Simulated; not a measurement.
# Calculations on MgNH6O2Cl

**1. Relaxation**

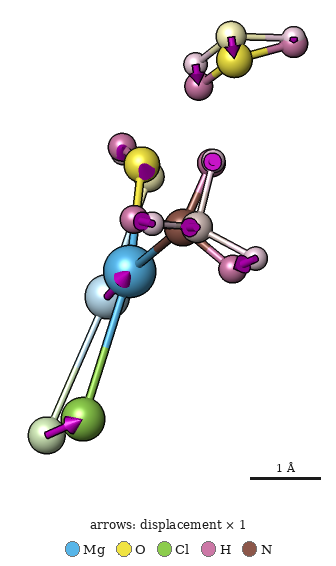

A relaxation of MgNH₆O₂Cl. The starting structure is drawn faded, the final one solid; purple arrows show the displacements, at their true length. The two geometries are superimposed by the best rigid fit.

A ball-and-stick model, seen from a free direction.

The run was meant to prepare an end point of a later path (reaction) calculation, from a guessed geometry; whether the relaxed structure still is that end point isn't judged here.

Level of theory: RKS BHLYP-D4/def2-SVP. Set-up: no spin polarisation; force threshold 0.03 eV/Å; at most 50 steps.

**What did the optimiser do to the structure, and how much energy did it gain?**

The Mg atom moves most after the best rigid fit: 0.81 Å. By element the largest moves are Mg 0.81 Å, Cl 0.66 Å, H 0.58 Å, N 0.50 Å, O 0.49 Å. Near-neighbour distances that change, for instance: Mg–N 3.398 → 2.116 Å, H–Mg 3.669 → 2.574 Å, Mg–O 1.992 → 1.837 Å, Cl–Mg 2.191 → 2.224 Å. New bonds form, among them: Mg–N (3.40 → 2.12 Å). Bond angles that change, for instance: O–Mg–Cl 163.5° → 144.6°, Mg–O–H 121.9° → 133.7°, H–O–H 103.7° → 105.7°. The energy falls by 1.615 eV in 12 accepted moves (13 points after the start). Largest force component: 2 eV/Å at the start, 0.028 eV/Å at the end. The line search rejected the trial step at point 6 of the run, counted from 0.

**2. Relaxation**

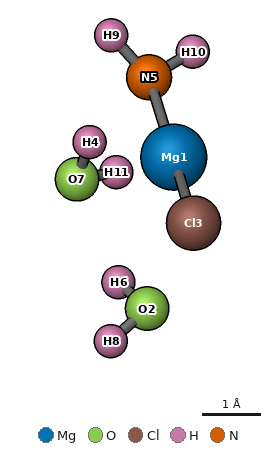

This is the input geometry for a relaxation of MgNH6O2Cl. The picture is a ball-and-stick view, seen from a free direction.

The run was meant to prepare an end point of a later path (reaction) calculation, from a guessed geometry; whether the relaxed structure still is that end point isn't judged here.

Method: RKS BHLYP-D4/def2-SVP.

The input:
```yaml
crystal:
  periodic: [false, false, false]
  atoms:
    - { symbol: Mg, position_ang: [-0.965548, -1.066437, -1.43977] }
    - { symbol: O, position_ang: [0.23398, -1.538455, 1.656087] }
    - { symbol: Cl, position_ang: [-1.302114, -3.185932, -1.899905] }
    - { symbol: H, position_ang: [0.796419, 1.410628, 0.32246] }
    - { symbol: "N", position_ang: [-0.638043, 0.9692, -1.431887] }
    - { symbol: H, position_ang: [0.716835, -0.707224, 1.724505] }
    - { symbol: O, position_ang: [1.215056, 1.431782, 1.192946] }
    - { symbol: H, position_ang: [0.909608, -2.211783, 1.591916] }
    - { symbol: H, position_ang: [-0.162088, 1.372399, -2.228848] }
    - { symbol: H, position_ang: [-1.407192, 1.588886, -1.213609] }
    - { symbol: H, position_ang: [0.603087, 1.936937, 1.726206] }
basis:
  gaussian: { orbitals: def2-SVP }
hamiltonian:
  xc: { name: BHLYP }
  dispersion: d4
relax:
  f_tol: 0.03
  max_steps: 50
```

Command:
```bash
dft run input.yaml --threads 2 --pin off --max-ram 3072MiB --backend cpu --events-out ev --progress --plain --runs-dir out
```

What does the optimiser find from here?

Answer. The atom that moves furthest after the best rigid fit is O2 (0.77 Å). Largest moves by element: O 0.77 Å, Mg 0.69 Å, H 0.62 Å, N 0.39 Å, Cl 0.25 Å. Near-neighbour distances that change, for instance: Mg1–O2 3.354 → 1.978 Å, Mg1–H6 3.602 → 2.518 Å, Mg1–N5 2.062 → 1.974 Å, H4–O7 0.966 → 1.012 Å. New bonds form, among them: Mg1–O2 (3.35 → 1.98 Å). Among the angles between lasting bonds that change: Cl3–Mg1–N5 168.1° → 146.8°, H6–O2–H8 105.0° → 112.3°, H4–O7–H11 103.7° → 107.0°. Among other motions, groups turn about Mg1–N5 by about 25°. The energy falls by 36.5 kcal/mol in 11 geometry steps. Largest force component: 1.7 eV/Å at the start, 0.017 eV/Å at the end. Cost: 29 s on 2 threads of Intel(R) Xeon(R) Platinum 8488C (Sapphire Rapids), with other jobs on the host, peak memory 0.25 GiB.

History of the run:

```csv
step,"E − E(0), kcal/mol","largest force component, eV/Å"
0,0.00,1.6586
1,-7.61,1.1531
2,-15.83,1.4358
3,-26.46,0.9230
4,-33.40,0.6357
5,-35.47,0.6964
6,-36.30,0.3300
7,-36.45,0.0746
8,-36.49,0.0303
9,-36.49,0.0427
10,-36.49,0.0399
11,-36.50,0.0172
```

The structure at the end:

```xyz
11

Mg   -0.6047   -1.0830   -0.8471
O     0.2126   -1.2278    0.9486
Cl   -1.1806   -3.0350   -1.7380
H     0.5058    1.2176    0.2251
N    -0.4788    0.8716   -1.0936
H     0.6240   -0.3496    1.2243
O     1.0350    1.1289    1.0834
H     0.5514   -1.9602    1.4557
H    -0.0454    1.2233   -1.9399
H    -1.3274    1.4189   -1.0020
H     0.7083    1.7954    1.6835
```

The end point in the same view:

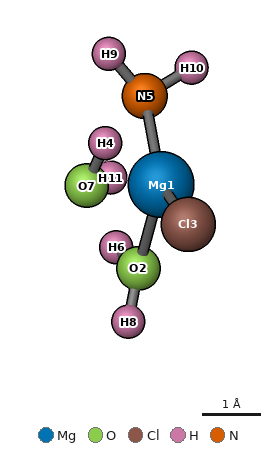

**3. Path**

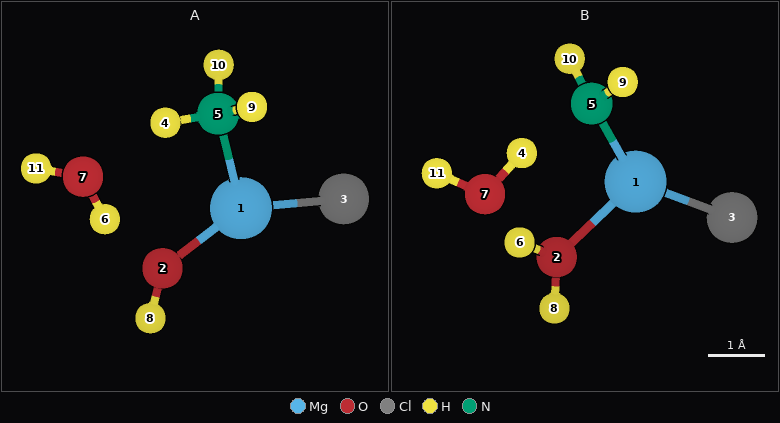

The two relaxed end points of a path for MgNH$_{6}$O$_{2}$Cl. A ball-and-stick model, seen at a tilt.

These are results of RKS BHLYP-D4/def2-SVP, not measurements.

Settings: 5 movable images; climbing image; force threshold 0.05 eV/Å; iteration limit 60.

Start:
```xyz
11

Mg   -0.5337   -1.2733   -0.6003
O     0.4210   -1.3416    0.9678
Cl   -1.7379   -2.4626   -2.0437
H     0.0980    1.2035   -0.2945
N    -0.3313    0.7666   -1.1254
H     0.8683    0.2304    1.3553
O     0.9176    1.2138    1.3208
H     0.6983   -2.0493    1.5378
H     0.2811    0.9420   -1.9146
H    -1.1977    1.2497   -1.3337
H     0.5162    1.5208    2.1307
```

End:
```xyz
11

Mg   -0.6049   -1.0669   -0.8671
O     0.1391   -1.2306    0.9586
Cl   -1.2057   -3.0035   -1.7751
H     0.5337    1.2024    0.2416
N    -0.4104    0.8822   -1.1128
H     0.5664   -0.3643    1.2478
O     1.0271    1.1005    1.1195
H     0.4362   -1.9712    1.4797
H     0.0651    1.2178   -1.9427
H    -1.2449    1.4551   -1.0546
H     0.6983    1.7786    1.7054
```

Q: What barrier does the band find between them, and by what path?

A: The energy climbs by 0.78 eV to image 4 and then falls by 0.09 eV, so the end point sits at +0.70 eV. Breaking: H4–N5 (1.03 → 1.36 at the top → 1.68 Å), H6–O7 (0.99 → 1.29 at the top → 1.54 Å). Forming: H4–O7 (1.81 → 1.15 at the top → 1.01 Å), O2–H6 (1.68 → 1.11 at the top → 1.01 Å). The band converged in 10 iterations, with a climbing image at the top.

Energies of the converged images:

| image | path (Å) | E (eV) |
| --- | --- | --- |
| 0 | 0.00 | 0.000 |
| 1 | 0.39 | 0.002 |
| 2 | 0.79 | 0.049 |
| 3 | 1.18 | 0.297 |
| 4 | 1.58 | 0.784 |
| 5 | 1.91 | 0.706 |
| 6 | 2.24 | 0.698 |

The geometry at the top of the path:

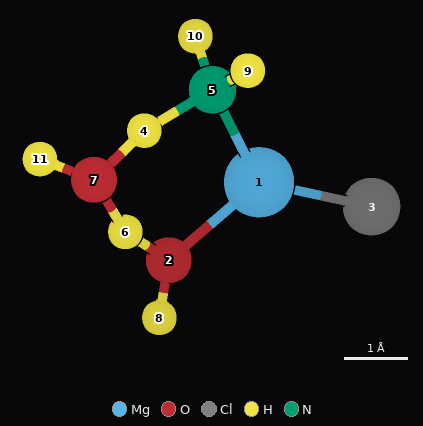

Cost: 2 min on 2 threads of Intel(R) Xeon(R) Platinum 8488C (Sapphire Rapids), with other jobs on the host, peak memory 0.25 GiB.
